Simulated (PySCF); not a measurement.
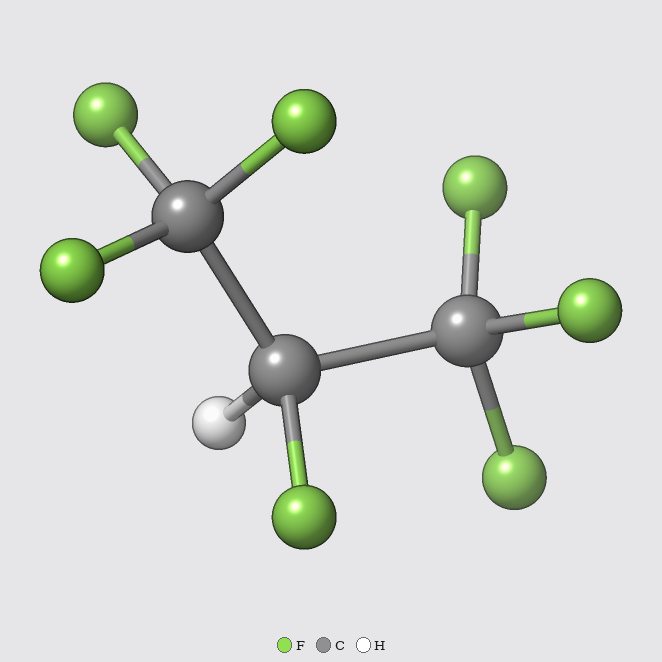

Rendered structure (ball-and-stick style). Every bond is drawn as one stick, whatever its order.

Geometry: a frame of a GFN2-xTB molecular-dynamics simulation, not a minimum.

Which formula does it have?

C3HF7, 11 atoms: 3 carbon, 1 hydrogen and 7 fluorine.

How many bonds of each kind are drawn?

7 C–F, 2 C–C, 1 C–H.

Name some functional groups or characteristic bonds that it holds.

Among them: C–F bond.

Cost: the PBE0/pcSseg-1 NMR shielding run behind this (11 atoms in its input) took 61 s of wall time on one thread (processor not recorded).
